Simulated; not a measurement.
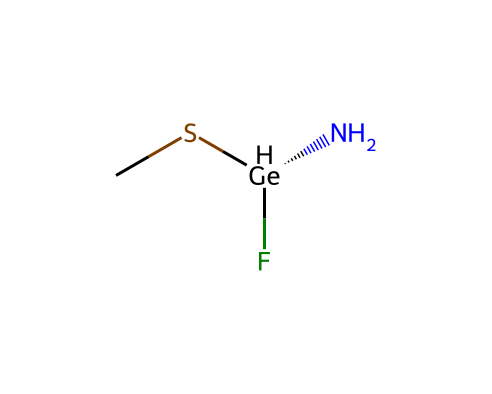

The picture comes from a calculation with the program.

A structural formula.

> Transcribe the drawing into SMILES.

C[S][Ge@H]([NH2])[F]

> Give the formula, hydrogens included.

CH6FGeNS.

> An optimisation with PBE-D4/def2-SVP gave a structure of which point group?

C1.

The run behind this (11 atoms in its input) needed 35 s on 2 threads of AMD EPYC 7R13. The host was shared, so the time is rough. The program was a development build.
